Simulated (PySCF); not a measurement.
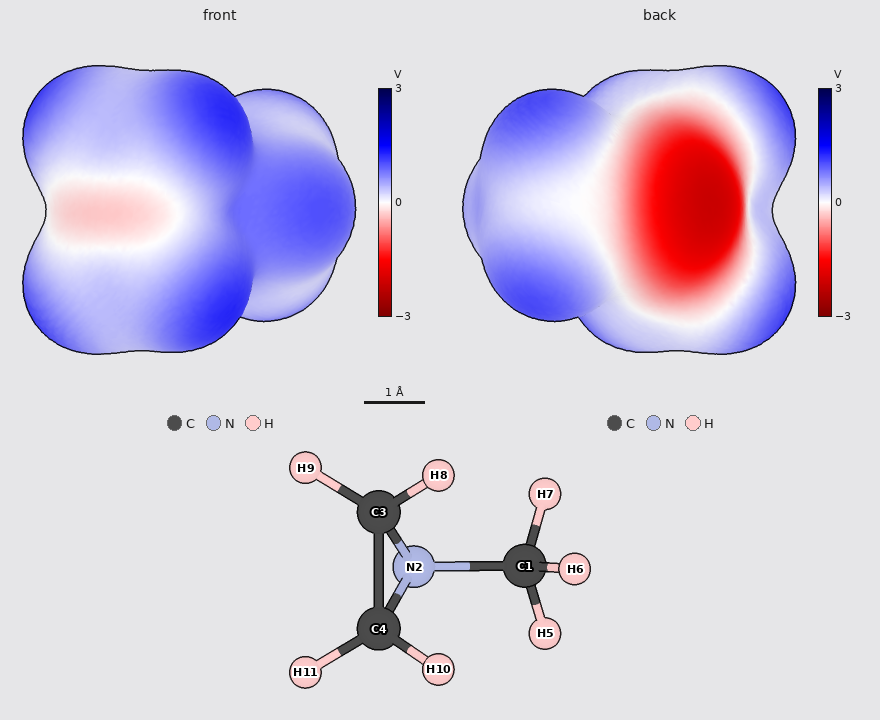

*C$_{3}$H$_{7}$N (SMILES CN1CC1). The molecular electrostatic potential painted on the density surface at 0.004 e/bohr³, seen from the front and from behind; red is negative and blue positive. The bare structure is drawn below in the same view.*

Geometry: PBE0-D3(BJ)/def2-SVP.

Level of theory: PySCF, DFT single point, gas phase, functional wB97X.

Input file:

```
{"job": {"kind": "sp", "xc": "wB97X", "basis": "ma-def2-TZVP", "d3": "d3bj", "grid": 2}, "charge": 0, "multiplicity": 1}
C      1.356086     0.262864     0.056571
N      0.060932     0.397910    -0.558043
C     -1.084524     0.454510     0.312737
C     -0.814738    -0.744556    -0.520716
H      2.063861    -0.177361    -0.662707
H      1.350924    -0.375251     0.967397
H      1.737197     1.256180     0.339780
H     -0.917249     0.352211     1.394204
H     -1.873388     1.163802     0.038711
H     -0.467626    -1.644750     0.005728
H     -1.399064    -0.942976    -1.426091
```

Launched as:

```sh
OMP_NUM_THREADS=1 python redox_run.py task.json out
```

> Which sites attract a positive test charge, and which a negative one?

A positive charge is drawn to the negative regions and a negative charge to the positive ones. The most negative region (about −2.0 V) lies over N2, the most positive (about +1.2 V) over H8 and H10. N2 is a likely acceptor of a hydrogen bond.

> What dipole moment does the calculation give?

Its dipole moment is 1.20 D.

Cost: the PySCF run behind this (11 atoms in its input) took 8.9 s of wall time on one thread of Arm Neoverse V1, with a peak memory of 0.62 GiB. The host was shared with other jobs, which can slow a run.
